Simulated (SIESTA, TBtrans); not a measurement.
# Transport through 9 atomic layers of GaAs(001), As-terminated, between Pt(100) leads (relaxed at zero bias, lead layers held), part 2 of 3

Which level of theory is enough for the transmission of 9 atomic layers of GaAs(001), As-terminated, between Pt(100) leads (relaxed at zero bias, lead layers held)? The current runs along the third cell vector; the first and last atoms are layers of the leads.

SIESTA 5.4.2 and TBtrans 5.4.2; PBE, numerical atomic orbitals (DZP), PseudoDojo norm-conserving files converted to PSML; other levels are named step by step (the session's first sound run).

So far. Step 2 (Relaxation with the leads held): The path lists 6 of the run's 7 geometries; the energy of the last one is missing from the table. From the first geometry to the last the energy changes by -0.367 eV. Step 3 (One principal layer of the lead): SIESTA lists orbital radii in bohr. The longest on the lead's atoms, 6.39 bohr, is 3.38 Å, so two such orbitals overlap up to 6.77 Å; the nearest atoms of layers two apart are 10.12 Å apart.

### 4. Self-consistent junction, 0 V, case PBE, DZP, periodic

This step: PBE, numerical atomic orbitals (DZP), PseudoDojo norm-conserving files converted to PSML; periodic run of the junction (SIESTA 5.4.2).

System of this step: 9 atomic layers of GaAs(001), As-terminated, between Pt(100) leads as built, then relaxed. The cell holds 35 atoms: 26 Pt, 5 As and 4 Ga. Its edges and angles: a = 3.970 Å, b = 3.970 Å, c = 39.015 Å, α = 90.0°, β = 90.0°, γ = 90.0°. Regions: left electrode layer, 8 atoms (8 Pt); scattering region, 19 atoms (10 Pt, 5 As and 4 Ga); right electrode layer, 8 atoms (8 Pt). The structure's axis is c.

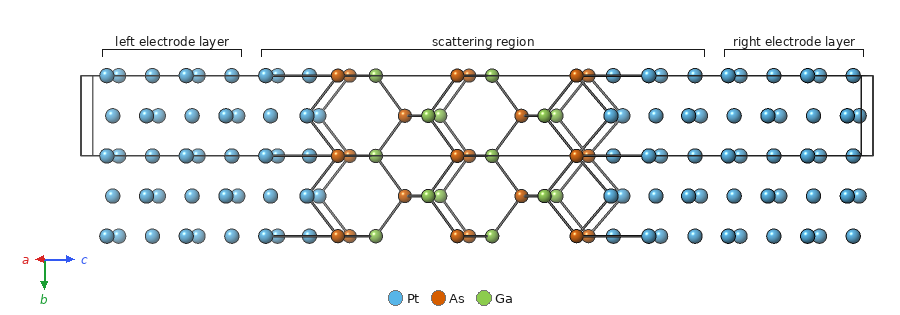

The cell of this step (platinum blue, arsenic orange, gallium green). 1×2×1 cells are drawn. Some periodic images of atoms are drawn too.

The junction runs as a periodic cell, and its Hamiltonian is saved for the transmission.

DEV.fdf reads:

```
SystemLabel DEV
NumberOfAtoms 35
NumberOfSpecies 3
%block ChemicalSpeciesLabel
  1 78 Pt
  2 33 As
  3 31 Ga
%endblock ChemicalSpeciesLabel
LatticeConstant 1.0 Ang
%block LatticeVectors
  3.970000 0.000000 0.000000
  0.000000 3.970000 0.000000
  0.000000 0.000000 39.014639
%endblock LatticeVectors
AtomicCoordinatesFormat Ang
%block AtomicCoordinatesAndAtomicSpecies
  0.000000 0.000000 0.992500 1
  1.985000 1.985000 0.992500 1
  1.985000 0.000000 2.977500 1
  0.000000 1.985000 2.977500 1
  0.000000 0.000000 4.962500 1
  1.985000 1.985000 4.962500 1
  1.985000 0.000000 6.947500 1
  0.000000 1.985000 6.947500 1
  -0.000000 0.000000 8.940041 1
  1.985000 1.985000 8.885755 1
  1.985000 -0.000000 10.829279 1
  -0.000000 1.985000 11.002352 1
  0.000000 0.000000 12.544184 2
  1.985000 0.000000 14.147273 3
  1.985000 1.985000 15.600340 2
  -0.000000 1.985000 17.067441 3
  -0.000000 0.000000 18.516534 2
  1.985000 -0.000000 19.964442 3
  1.985000 1.985000 21.432010 2
  0.000000 1.985000 22.881797 3
  0.000000 0.000000 24.484463 2
  1.985000 0.000000 26.025905 1
  0.000000 1.985000 26.202153 1
  0.000000 0.000000 28.093948 1
  1.985000 1.985000 28.153772 1
  1.985000 0.000000 30.111305 1
  0.000000 1.985000 30.086099 1
  0.000000 0.000000 32.067139 1
  1.985000 1.985000 32.067139 1
  1.985000 0.000000 34.052139 1
  0.000000 1.985000 34.052139 1
  0.000000 0.000000 36.037139 1
  1.985000 1.985000 36.037139 1
  1.985000 0.000000 38.022139 1
  0.000000 1.985000 38.022139 1
%endblock AtomicCoordinatesAndAtomicSpecies
XC.Functional GGA
XC.Authors PBE
PAO.BasisSize DZP
PAO.EnergyShift 0.01 Ry
PAO.SplitNorm 0.15
Mesh.Cutoff 300 Ry
ElectronicTemperature 300 K
Spin non-polarized
MaxSCFIterations 200
SCF.MustConverge true
SCF.DM.Tolerance 0.0001
SCF.H.Tolerance 0.001 eV
SCF.Mixer.Method Pulay
SCF.Mixer.Weight 0.05
SCF.Mixer.History 10
WriteMullikenPop 1
%block kgrid.MonkhorstPack
  8 0 0 0.0
  0 8 0 0.0
  0 0 2 0.0
%endblock kgrid.MonkhorstPack
%block TS.Elecs
  Left
  Right
%endblock TS.Elecs
%block TS.Elec.Left
  HS ELEC.TSHS
  DM-init bulk
  chemical-potential Left
  semi-inf-direction -A3
  electrode-position 1
  bulk true
  Eta 0.0001 eV
  Out-of-core false
  tbt.Out-of-core false
%endblock TS.Elec.Left
%block TS.Elec.Right
  HS ELEC.TSHS
  DM-init bulk
  chemical-potential Right
  semi-inf-direction +A3
  electrode-position end -1
  bulk true
  Eta 0.0001 eV
  Out-of-core false
  tbt.Out-of-core false
%endblock TS.Elec.Right
%block TS.ChemPots
  Left
  Right
%endblock TS.ChemPots
%block TS.ChemPot.Left
  mu V/2
  contour.eq
    begin
      C-Left
      T-Left
    end
%endblock TS.ChemPot.Left
%block TS.Contour.C-Left
  part circle
  from -120.0 eV + V/2 to -10 kT + V/2
  points 40
  method g-legendre
%endblock TS.Contour.C-Left
%block TS.Contour.T-Left
  part tail
  from prev to inf
  points 10
  method g-fermi
%endblock TS.Contour.T-Left
%block TS.ChemPot.Right
  mu -V/2
  contour.eq
    begin
      C-Right
      T-Right
    end
%endblock TS.ChemPot.Right
%block TS.Contour.C-Right
  part circle
  from -120.0 eV - V/2 to -10 kT - V/2
  points 40
  method g-legendre
%endblock TS.Contour.C-Right
%block TS.Contour.T-Right
  part tail
  from prev to inf
  points 10
  method g-fermi
%endblock TS.Contour.T-Right
TS.Elecs.Neglect.Principal true
TS.Contours.Eq.Pole 2.5 eV
%block TS.Contours.nEq
  neq
%endblock TS.Contours.nEq
%block TS.Contour.nEq.neq
  part line
  from -|V|/2 - 5 kT to |V|/2 + 5 kT
  delta 0.02 eV
  method mid-rule
%endblock TS.Contour.nEq.neq
Diag.ParallelOverK true
SaveElectrostaticPotential true
DM.UseSaveDM true
SolutionMethod diagon
TS.HS.Save true
```

The run is started by

```console
$ OMP_NUM_THREADS=1 mpirun -n 4 siesta DEV.fdf > periodic.scf0.out
```

Log:

```text
[set-up: chosen lines alone; mixer, timer, moment and ruler lines and repeats of a warning are left out throughout]
                           *  WELCOME TO SIESTA  *
reinit: Reading from file DEV.fdf
reinit: System Label: DEV
Semicore shell(s) with  8 electrons included in the valence for Pt
Semicore shell(s) with 10 electrons included in the valence for As
Semicore shell(s) with 10 electrons included in the valence for Ga
# WARNING: This information might be incomplete!
siesta: System type = bulk
initatomlists: Number of atoms, orbitals, and projectors:     35   656   994
redata: Spin configuration                          = none
redata: Mesh Cutoff                                 =   300.0000 Ry
redata: Max. number of SCF Iter                     =      200
Total number of electrons:   595.000000
siesta: k-grid: Number of k-points = 77
Attempting to read DM from file... Failed...
InitMesh: MESH = 48 x 48 x 432 = 995328
InitMesh: Mesh cutoff (required, used) =   300.000   338.855 Ry
[...]
iscf     Eharris(eV)        E_KS(eV)     FreeEng(eV)     dDmax    Ef(eV) dHmax(eV)
   scf:    1  -105384.483293  -111871.896817  -111871.981824  1.000607  0.148795397.296425
   scf:    2   381079.734726    36720.235837    36720.202266 33.989778  0.263800**********
   scf:    3  -102563.570224  -114280.080572  -114280.157223 34.113563 -1.226403203.036179
   scf:    4  -111461.693526  -114301.536221  -114301.618074  0.686074 -1.164950195.625641
   scf:    5  -114281.764513  -114463.664937  -114463.753828  0.174671 -1.177496178.176835
   scf:    6  -113291.700256  -114754.029183  -114754.118540  0.489056 -1.315804131.309886
   scf:    7  -115028.728428  -114902.781750  -114902.880111  0.069330 -1.334963 97.447842
   scf:    8  -115057.585255  -114988.192727  -114988.298521  0.116462 -1.391564 73.614962
   scf:    9  -114584.440931  -114991.174099  -114991.275560  0.530981 -1.931013 60.452849
   scf:   10  -114800.864795  -114903.496178  -114903.593913  0.078574 -2.077492 87.511187
   scf:   11  -115153.032998  -115051.992454  -115052.100876  0.132629 -2.294737 47.514034
   scf:   12  -115095.138527  -115109.210860  -115109.320129  0.136579 -2.354874  6.892766
   scf:   13  -115100.102475  -115108.040972  -115108.152502  0.053914 -2.450633  9.658031
   scf:   14  -115094.341380  -115107.517823  -115107.628907  0.062495 -2.463912 14.977274
   scf:   15  -115105.105507  -115110.299165  -115110.409728  0.034365 -2.512476  7.131794
   scf:   16  -115111.630315  -115111.208495  -115111.319458  0.009010 -2.520541  1.999726
   scf:   17  -115111.357665  -115111.308262  -115111.419835  0.005070 -2.529653  0.822596
   scf:   18  -115111.320707  -115111.323046  -115111.435105  0.005624 -2.538446  0.533085
   scf:   19  -115111.332067  -115111.329566  -115111.442071  0.008363 -2.545618  0.289479
   scf:   20  -115111.332594  -115111.333183  -115111.445677  0.002139 -2.548257  0.156060
   scf:   21  -115111.333972  -115111.333865  -115111.446478  0.001579 -2.549870  0.106277
   scf:   22  -115111.335240  -115111.334698  -115111.447414  0.001851 -2.551386  0.112167
   scf:   23  -115111.335922  -115111.335500  -115111.448325  0.001938 -2.552751  0.081616
   scf:   24  -115111.336100  -115111.335853  -115111.448726  0.000725 -2.552433  0.035378
   scf:   25  -115111.335866  -115111.335903  -115111.448830  0.000436 -2.552570  0.032992
   scf:   26  -115111.336154  -115111.336065  -115111.449017  0.000561 -2.551610  0.016936
   scf:   27  -115111.336108  -115111.336088  -115111.449044  0.000135 -2.551393  0.015267
   scf:   28  -115111.336146  -115111.336126  -115111.449066  0.000256 -2.550956  0.025028
   scf:   29  -115111.336154  -115111.336146  -115111.449085  0.000071 -2.550830  0.010762
   scf:   30  -115111.336160  -115111.336153  -115111.449090  0.000111 -2.550706  0.012272
   scf:   31  -115111.336137  -115111.336146  -115111.449094  0.000100 -2.550781  0.005495
   scf:   32  -115111.336124  -115111.336136  -115111.449099  0.000163 -2.550905  0.004247
   scf:   33  -115111.336120  -115111.336128  -115111.449099  0.000055 -2.551025  0.002363
   scf:   34  -115111.336117  -115111.336122  -115111.449100  0.000032 -2.551107  0.001765
   scf:   35  -115111.336116  -115111.336119  -115111.449100  0.000050 -2.551171  0.001715
   scf:   36  -115111.336114  -115111.336117  -115111.449101  0.000021 -2.551199  0.001615
   scf:   37  -115111.336109  -115111.336113  -115111.449101  0.000025 -2.551245  0.001316
   scf:   38  -115111.336104  -115111.336108  -115111.449101  0.000042 -2.551290  0.000820
SCF Convergence by DM+H criterion
max |DM_out - DM_in|         :     0.0000418833
max |H_out - H_in|      (eV) :     0.0008197502
SCF cycle converged after 38 iterations
[...]
siesta: E_KS(eV) =          -115111.3361
[...]
Max    0.383160    constrained
[...]
siesta: Final energy (eV):
siesta:  Band Struct. =  -18362.545939
siesta:       Kinetic =   43563.788246
siesta:       Hartree =  127793.357438
siesta:         Edftu =       0.000000
siesta:       Eso     =       0.000000
siesta:    Ext. field =       0.000000
siesta:         Exch. =  -21016.293369
siesta:         Corr. =   -1305.165658
siesta:     Bulk bias =       0.000000
siesta:   Exch.-corr. =  -22321.459027
siesta:  Ion-electron = -301808.416034
siesta:       Ion-ion =   37661.393268
siesta:       Ekinion =       0.000000
siesta: D3 dispersion =       0.000000
siesta:         Total = -115111.336108
siesta:         Fermi =      -2.551290
[...]
WARNING: BASIS_ENTHALPY and BASIS_HARRIS_ENTHALPY files are deprecated. They will be removed in future releases.
[...]
Job completed
Job completed
```

Run time: 15 min. Hardware: 4 MPI ranks of Arm Neoverse V1, shared host; peak memory 1.6 GiB.

Numbers from this step:

```
free energy  : -115111.4491 eV
Fermi energy : -2.551 eV
orbitals     : 656
lead step    : -0.004872 eV
```

This run is periodic; the leads' self-energies come in only at the next step. Counted from each run's Fermi level, the end layer's on-site energies lie 0.0049 eV from those of the bulk electrode, a small step on average.

### 5. Transmission at zero bias, case PBE, DZP, periodic

This step: PBE, numerical atomic orbitals (DZP), PseudoDojo norm-conserving files converted to PSML; Hamiltonian of the periodic cell between leads' self-energies (TBtrans 5.4.2).

T(E) comes from the Green function of the saved Hamiltonian with both leads attached, energy by energy.

TBT.fdf reads:

```
TS.Voltage 0 eV
TBT.HS DEV.TSHS
%block TBT.k
  14 0 0 0.0
  0 14 0 0.0
  0 0 1 0.0
%endblock TBT.k
%block TBT.Contour.line
  from -1.02 eV to 1.02 eV
  delta 0.04 eV
  method mid-rule
%endblock TBT.Contour.line
TBT.T.Bulk true
TBT.DOS.Gf true
TBT.T.Eig 0
TBT.Elecs.Eta 0.0001 eV
%include DEV.fdf
```

The run is started by

```console
$ OMP_NUM_THREADS=1 mpirun -n 4 tbtrans TBT.fdf > periodic.tbt0.out
```

Log:

```text
[set-up: chosen lines alone; mixer, timer, moment and ruler lines and repeats of a warning are left out throughout]
                           *  WELCOME TO TBtrans  *
reinit: Reading from file TBT.fdf
reinit: System Label: DEV
tbt: Number of transport k-points = 100
tbt: Electronic temperature (reference)             =  300.0000 K
tbt: No applied bias
tbt:           >> Electrodes <<
tbt: >> Left
tbt:   Chemical shift                               =    0.000000 eV
tbt:   Electronic temperature                       =  300.000000 K
tbt:   Electrode self-energy imaginary Eta          =  0.1000E-03 eV
tbt: >> Right
tbt:   Chemical shift                               =    0.000000 eV
tbt:   Electronic temperature                       =  300.000000 K
tbt:   Electrode self-energy imaginary Eta          =  0.1000E-03 eV
ts:              >> TBtrans contour <<
 Left principal cell is perfect!
 Right principal cell is perfect!
Region (19): [A]-device
  [ 9 -- 27 ]
  [ 1 -- 8 ]
  [ 9 -- 14 ]
  [ 28 -- 35 ]
  [ 21 -- 27 ]
Region (4): [TRI] device region
tbt: [memory] sum of electrode and sparse: 14.658 MB
tbt: Estimated file size of DEV.TBT.nc: 12.831 MB
[...]
Currents (ensure entire Fermi function window):
Left -> Right, V [V] / I [A]:  0.00000     V /  0.00000     A
Left -> Right, V [V] / P [W]:  0.00000     V /  0.00000     W
```

It took 8.5 min on 4 MPI ranks; peak memory 0.24 GiB.

This step gave:

```yaml
transmission_at_the_fermi_level: 0.1294
open_channels_of_the_lead: 4.118
conductance: 0.1383 G₀
conductance_per_area: 6.80e13 S/m²
```

One spin. The transmission by energy, zero at the Fermi level:

| energy (eV) | transmission |
| --- | --- |
| -1.000 | 0.0979 |
| -0.800 | 0.0685 |
| -0.600 | 0.0890 |
| -0.400 | 0.106 |
| -0.200 | 0.126 |
| -0.040 | 0.168 |
| 0.000 | 0.129 |
| 0.160 | 0.166 |
| 0.200 | 0.160 |
| 0.320 | 0.167 |
| 0.400 | 0.120 |
| 0.600 | 0.139 |
| 0.800 | 0.182 |
| 1.000 | 0.260 |

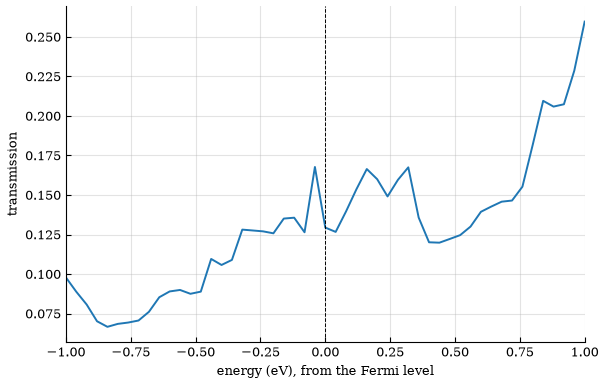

Transmission, plotted against energy.

At the mean Fermi level; k in fractions of b1, b2. Transmission by k, the first 40 of 100 rows:

| k1 | k2 | weight | t |
| --- | --- | --- | --- |
| -0.4286 | 0 | 0.0102 | 0.3143 |
| -0.3571 | 0 | 0.0102 | 0.3732 |
| -0.2857 | 0 | 0.0102 | 0.2492 |
| -0.2143 | 0 | 0.0102 | 0.1426 |
| -0.1429 | 0 | 0.0102 | 0.3748 |
| -0.07143 | 0 | 0.0102 | 0.6288 |
| 0 | 0 | 0.005102 | 0.7337 |
| 0.5 | 0 | 0.005102 | 0.2445 |
| -0.4286 | 0.07143 | 0.0102 | 0.3482 |
| -0.3571 | 0.07143 | 0.0102 | 0.4696 |
| -0.2857 | 0.07143 | 0.0102 | 0.2518 |
| -0.2143 | 0.07143 | 0.0102 | 0.1711 |
| -0.1429 | 0.07143 | 0.0102 | 0.1488 |
| -0.07143 | 0.07143 | 0.0102 | 0.2916 |
| 0 | 0.07143 | 0.0102 | 0.6126 |
| 0.07143 | 0.07143 | 0.0102 | 0.2916 |
| 0.1429 | 0.07143 | 0.0102 | 0.1488 |
| 0.2143 | 0.07143 | 0.0102 | 0.1711 |
| 0.2857 | 0.07143 | 0.0102 | 0.2518 |
| 0.3571 | 0.07143 | 0.0102 | 0.4696 |
| 0.4286 | 0.07143 | 0.0102 | 0.3482 |
| 0.5 | 0.07143 | 0.0102 | 0.1938 |
| -0.4286 | 0.1429 | 0.0102 | 0.04263 |
| -0.3571 | 0.1429 | 0.0102 | 0.0183 |
| -0.2857 | 0.1429 | 0.0102 | 0.05851 |
| -0.2143 | 0.1429 | 0.0102 | 0.04171 |
| -0.1429 | 0.1429 | 0.0102 | 0.2867 |
| -0.07143 | 0.1429 | 0.0102 | 0.1508 |
| 0 | 0.1429 | 0.0102 | 0.3671 |
| 0.07143 | 0.1429 | 0.0102 | 0.1508 |
| 0.1429 | 0.1429 | 0.0102 | 0.2867 |
| 0.2143 | 0.1429 | 0.0102 | 0.04171 |
| 0.2857 | 0.1429 | 0.0102 | 0.05851 |
| 0.3571 | 0.1429 | 0.0102 | 0.0183 |
| 0.4286 | 0.1429 | 0.0102 | 0.04263 |
| 0.5 | 0.1429 | 0.0102 | 0.0243 |
| -0.4286 | 0.2143 | 0.0102 | 2.14e-6 |
| -0.3571 | 0.2143 | 0.0102 | 8.03e-4 |
| -0.2857 | 0.2143 | 0.0102 | 0.009827 |
| -0.2143 | 0.2143 | 0.0102 | 0.01809 |

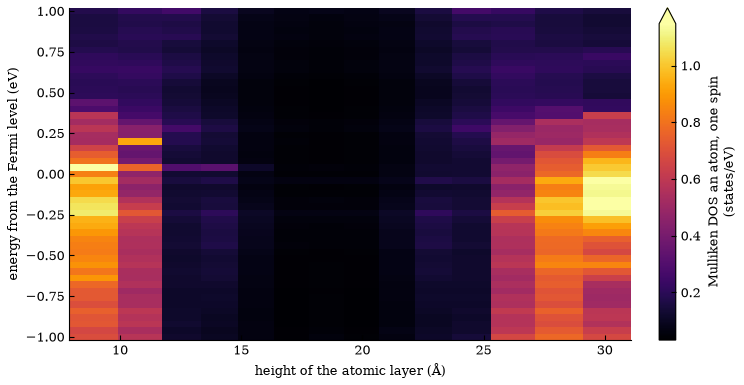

Mulliken DOS an atom, one spin over height of the atomic layer and energy from the Fermi level.

One spin. The open channels of the lead by energy, zero at the Fermi level:

| energy (eV) | open channels of the lead |
| --- | --- |
| -1.000 | 3.94 |
| -0.880 | 3.98 |
| -0.760 | 3.92 |
| -0.640 | 4.12 |
| -0.520 | 4.26 |
| -0.400 | 4.26 |
| -0.280 | 4.67 |
| -0.160 | 4.99 |
| -0.040 | 4.44 |
| 0.000 | 4.12 |
| 0.040 | 3.74 |
| 0.160 | 2.80 |
| 0.280 | 2.37 |
| 0.400 | 1.86 |
| 0.520 | 1.58 |
| 0.640 | 1.70 |
| 0.760 | 1.74 |
| 0.880 | 1.70 |
| 1.000 | 1.70 |

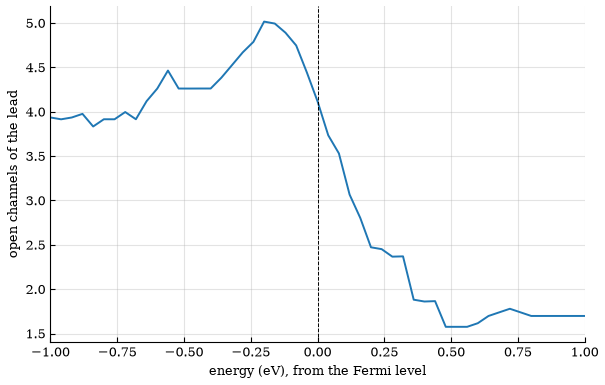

Open channels of the lead against energy.

One spin; device region. Density of states, device against energy, zero at the Fermi level; read off at these points:

| energy (eV) | density of states, device (states/eV) |
| --- | --- |
| -1.000 | 7.50 |
| -0.880 | 6.97 |
| -0.760 | 6.80 |
| -0.640 | 7.37 |
| -0.560 | 8.27 |
| -0.520 | 7.90 |
| -0.400 | 7.84 |
| -0.280 | 9.12 |
| -0.240 | 10.5 |
| -0.160 | 9.76 |
| -0.040 | 9.32 |
| 0.000 | 7.92 |
| 0.040 | 11.3 |
| 0.160 | 6.23 |
| 0.200 | 6.98 |
| 0.280 | 6.13 |
| 0.400 | 3.36 |
| 0.520 | 2.50 |
| 0.640 | 3.10 |
| 0.760 | 2.59 |
| 0.880 | 2.60 |
| 1.000 | 3.13 |

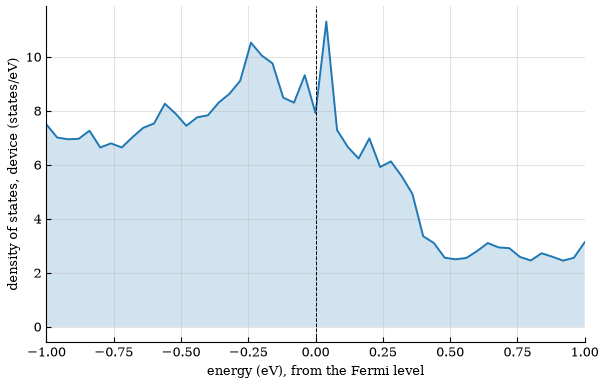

Density of states, device, plotted against energy.

The conductance is 0.138 G0. By hand: With G0 = 2e²/h = 77.48 µS, G = 0.138 × 77.48 µS = 10.7 µS, a resistance of 93.3 kΩ a cell. Per area that is a resistance of 0.0147 Ω µm².

(Part 2 of 3 ends here.)

[Logs are printed without paths, hosts, clocks, repeated set-up lines and the standing remarks that a program may print on its own settings, such as how far it seeks lower states.]

[Hosts, paths, dates, database ids (printed as entryN), source tags and the programs' standing remarks are cut or masked in the printed files.]

[The hand estimate by Mott's formula is printed only where it lies within 25 % of the full integral.]
